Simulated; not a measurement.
# H$_{2}$O: a changed input and its effect

System: H$_{2}$O.
Method of run 1: RKS wB97X-V/def2-TZVPP.

The geometry comes from this level: PBE0-D4/def2-TZVP. Text and figures count atoms from 1; the logs count them from 0 in places.

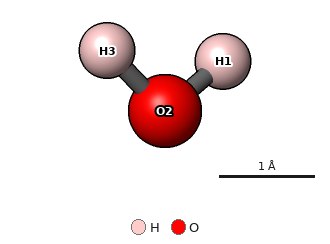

Fig. 1: The structure (ball-and-stick view, seen at an oblique angle; atoms are numbered from 1 in the order of the input).

**Input, run 1**
```yaml
crystal:
  periodic: [false, false, false]
  atoms:
    - {symbol: H, position_ang: [1.359034, -0.003102, -0.489881]}
    - {symbol: O, position_ang: [1.243106, -0.888312, -0.138206]}
    - {symbol: H, position_ang: [1.952771, -0.998421, 0.498253]}
basis:
  gaussian: {orbitals: def2-TZVPP}
hamiltonian: {xc: {name: wB97X-V}}
```

Command:
```bash
dft run in.yaml --threads 4 --pin off --events-out ev --progress --plain --max-ram 9574MiB
```

Hardware: 4 threads of Intel Xeon @ 2.50GHz, 180 GiB of memory available, shared host.

**Output (run 1)**
```
Functional definition: wB97X-V
  parameter omega = 0.3/bohr
  parameter cx = 0.167
  parameter cx1 = 0.603
  parameter cx2 = 1.194
  parameter css0 = 0.556
  parameter css1 = -0.257
  parameter cos0 = 1.219
  parameter cos1 = -1.850
  parameter b = 6.0
  parameter c = 0.01
  exchange = spin_sum(e_x_unif_sr(omega)*poly(b97_u_x, 1 - cx, cx1, cx2)) + cx*exact_x_sr(omega) + exact_x_lr(omega)
  correlation = spin_sum(e_c_pw_same_spin*poly(b97_u_same, css0, css1))
      + integral(e_c_pw_opposite_spin*poly(b97_u_opposite, cos0, cos1)) + vv10(b, c)
269 factors; their error is unknown
69 factors; integrals over basis functions are off by at most 2.2e-5 eV
mean field evaluation 1: about -2076.8865 eV, gradient 4.4e1 eV
mean field evaluation 2: about -2076.7375 eV, gradient 4.6e1 eV
mean field evaluation 4: about -2079.8835 eV, gradient 2.6e-1 eV
mean field evaluation 8: about -2079.8877 eV, gradient 1.3e-3 eV
mean field -2079.88767427 eV, -76.4344622308 hartree, gradient 2.2e-5 eV, S^2 0.000000; 0 other end points of the search recorded, 0 dependent functions left out
reference -2079.88767337 eV, -76.4344621978 hartree; 5, 5 occupied and 54, 54 virtual orbitals, 269 factors
Total energy: -2079.88767337 eV, -76.4344621978 hartree
```

The input of run 2 differs as follows (lines with − go, lines with + come):
```diff
-    - {symbol: H, position_ang: [1.359034, -0.003102, -0.489881]}
-    - {symbol: O, position_ang: [1.243106, -0.888312, -0.138206]}
-    - {symbol: H, position_ang: [1.952771, -0.998421, 0.498253]}
+    - {symbol: H, position_ang: [1.371366, 0.609619, -0.813237]}
+    - {symbol: O, position_ang: [1.046351, 1.439188, -1.169570]}
+    - {symbol: H, position_ang: [1.219758, 1.390553, -2.112097]}
```

Predict how the results change.

The energy is the same within 0.01 kcal/mol.

**Output (run 2)**
```
Functional definition: wB97X-V
  parameter omega = 0.3/bohr
  parameter cx = 0.167
  parameter cx1 = 0.603
  parameter cx2 = 1.194
  parameter css0 = 0.556
  parameter css1 = -0.257
  parameter cos0 = 1.219
  parameter cos1 = -1.850
  parameter b = 6.0
  parameter c = 0.01
  exchange = spin_sum(e_x_unif_sr(omega)*poly(b97_u_x, 1 - cx, cx1, cx2)) + cx*exact_x_sr(omega) + exact_x_lr(omega)
  correlation = spin_sum(e_c_pw_same_spin*poly(b97_u_same, css0, css1))
      + integral(e_c_pw_opposite_spin*poly(b97_u_opposite, cos0, cos1)) + vv10(b, c)
269 factors; their error is unknown
69 factors; integrals over basis functions are off by at most 2.2e-5 eV
mean field evaluation 1: about -2076.8877 eV, gradient 4.4e1 eV
mean field evaluation 2: about -2076.7387 eV, gradient 4.6e1 eV
mean field evaluation 4: about -2079.8835 eV, gradient 2.6e-1 eV
mean field evaluation 8: about -2079.8877 eV, gradient 1.3e-3 eV
mean field -2079.88767208 eV, -76.4344621505 hartree, gradient 2.2e-5 eV, S^2 0.000000; 0 other end points of the search recorded, 0 dependent functions left out
reference -2079.88767119 eV, -76.4344621176 hartree; 5, 5 occupied and 54, 54 virtual orbitals, 269 factors
Total energy: -2079.88767119 eV, -76.4344621176 hartree
```

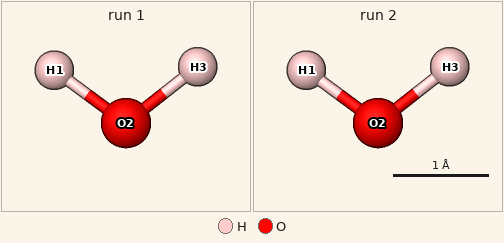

Fig. 2: The two input geometries at one scale (ball-and-stick view, seen at a tilt). No atom moves by more than 0.005 Å after the best rigid fit.

**The two runs side by side**

| quantity | run 1 | run 2 |
| --- | --- | --- |
| outcome | converged | converged |
| total energy (hartree) | −76.434462 | −76.434462 |
| basis functions | 59 | 59 |
| wall time (shared host) | 0.71 s | 0.76 s |
